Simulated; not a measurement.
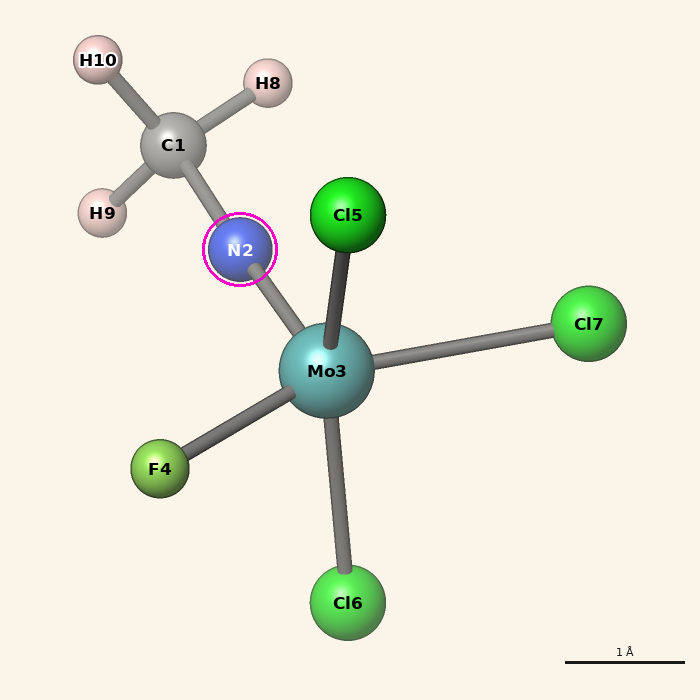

(Drawn from a calculation with the program.)

Orthographic view. Atoms fade into the background with distance from the viewer. Charge +1, doublet. Geometry: the geometry of the neutral molecule. Other spin states may lie lower.

> Which atoms are bonded to the circled atom?

The circled atom is N2; it is bonded to C1, Mo3.

> Of N2 and Mo3, which is nearer the viewer?

Mo3; the bond to N2 points away from the viewer, so it looks shorter than its 1.67 Å.

> Which atom is nearest the viewer?

Cl5, 2.8 Å in front of the mean position.

The PBE-D4/def2-TZVPP run behind this (10 atoms in its input) took 21 s on one NVIDIA H100 GPU, with 2 threads of AMD EPYC 7R13. The host and GPU were shared, and the program was a development build.
